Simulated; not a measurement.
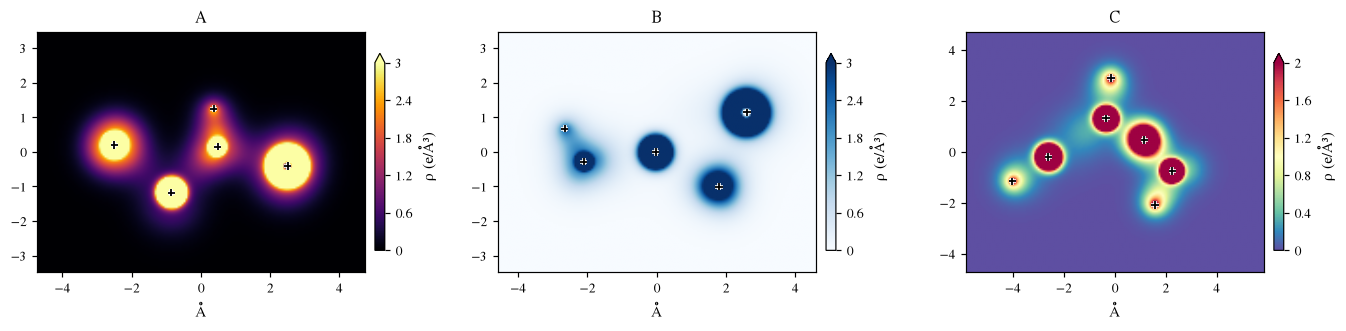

The electron density of 3 systems, each on a plane through atoms (crosses mark nuclei in the plane).

All numbers below come from an electronic-structure code, isolated molecule in a Gaussian basis; Kohn-Sham density functional theory, functional PBE0.

System 1: CH$_{7}$MgNSn, the plane of atoms C1, Mg2 and N3. Geometry: B3LYP-D3(BJ)/def2-SVP; core potentials replace the inner electrons of Sn.

```yaml
atoms:
  - { symbol: C, position_ang: [-0.7854, -2.3600, -0.0999] }
  - { symbol: Mg, position_ang: [-0.8294, -0.4320, -0.9204] }
  - { symbol: N, position_ang: [-2.0008, 0.9155, -1.9872] }
  - { symbol: Sn, position_ang: [-0.1433, 2.2366, -1.7340] }
  - { symbol: H, position_ang: [0.2005, -2.6118, 0.3285] }
  - { symbol: H, position_ang: [-1.0151, -3.1317, -0.8564] }
  - { symbol: H, position_ang: [-1.5278, -2.4774, 0.7099] }
  - { symbol: H, position_ang: [-2.2268, 0.7687, -2.9728] }
  - { symbol: H, position_ang: [-2.8298, 1.3496, -1.5768] }
  - { symbol: H, position_ang: [-0.2567, 1.4455, -0.0428] }
  - { symbol: H, position_ang: [0.6405, 0.5815, -2.1160] }
```

System 2: CHClISi (doublet), the molecular plane. Geometry: BLYP-D3(BJ)/def2-SVP; core potentials replace the inner electrons of I.

```json
{"atom": "C", "x (Å)": "0.0333", "y (Å)": "-0.2227", "z (Å)": "-0.7510"}
{"atom": "Cl", "x (Å)": "1.3142", "y (Å)": "0.8273", "z (Å)": "1.7307"}
{"atom": "I", "x (Å)": "-0.4735", "y (Å)": "-1.3218", "z (Å)": "-2.4743"}
{"atom": "Si", "x (Å)": "1.5290", "y (Å)": "-0.7398", "z (Å)": "0.2700"}
{"atom": "H", "x (Å)": "-0.6682", "y (Å)": "0.6162", "z (Å)": "-0.5859"}
```

System 3: AlH$_{5}$MgOSi, the plane of atoms O3, Si4 and H8. Geometry: B3LYP-D3(BJ)/def2-SVP.

```json
{"atom": "Al", "x (Å)": "1.3790", "y (Å)": "-0.2857", "z (Å)": "-0.2326"}
{"atom": "Mg", "x (Å)": "0.5824", "y (Å)": "1.9227", "z (Å)": "-1.6238"}
{"atom": "O", "x (Å)": "0.4537", "y (Å)": "-0.7078", "z (Å)": "1.1585"}
{"atom": "Si", "x (Å)": "-0.7030", "y (Å)": "-0.6778", "z (Å)": "2.3311"}
{"atom": "H", "x (Å)": "0.0734", "y (Å)": "3.3074", "z (Å)": "-2.4849"}
{"atom": "H", "x (Å)": "2.5952", "y (Å)": "-1.2902", "z (Å)": "-0.4889"}
{"atom": "H", "x (Å)": "-0.0796", "y (Å)": "-0.5348", "z (Å)": "3.6796"}
{"atom": "H", "x (Å)": "-1.6355", "y (Å)": "0.4770", "z (Å)": "2.1260"}
{"atom": "H", "x (Å)": "-1.5095", "y (Å)": "-1.9334", "z (Å)": "2.3049"}
```

Q: Match each panel to its system.

A: Panel A is system 2, CHClISi: the plane holds C, Cl, I, Si and H. C–Si (1.88 Å): ρ at the midpoint is about 0.92 e/Å³. Panel B is system 1, CH$_{7}$MgNSn: the plane holds C, Mg, N, Sn and H. Mg–N (2.08 Å): the density is about 0.41 e/Å³ at the midpoint. Panel C is system 3, AlH$_{5}$MgOSi: the plane holds Al, Mg, O, Si and H. Si–O (1.65 Å): ρ is about 1.1 e/Å³ halfway.

Time and hardware: 3 timed runs behind this (inputs of 5 to 11 atoms) took 7.2 to 28 s of wall time each, on 1 to 2 threads of Arm Neoverse V1 or Arm Neoverse V2. Launch command of the longest: `dft run input.yaml --threads 1 --pin off --max-ram 2610MiB --events-out events.jsonl --progress --plain --runs-dir runs`. The hosts were shared, so the times are rough. The program was a development build.
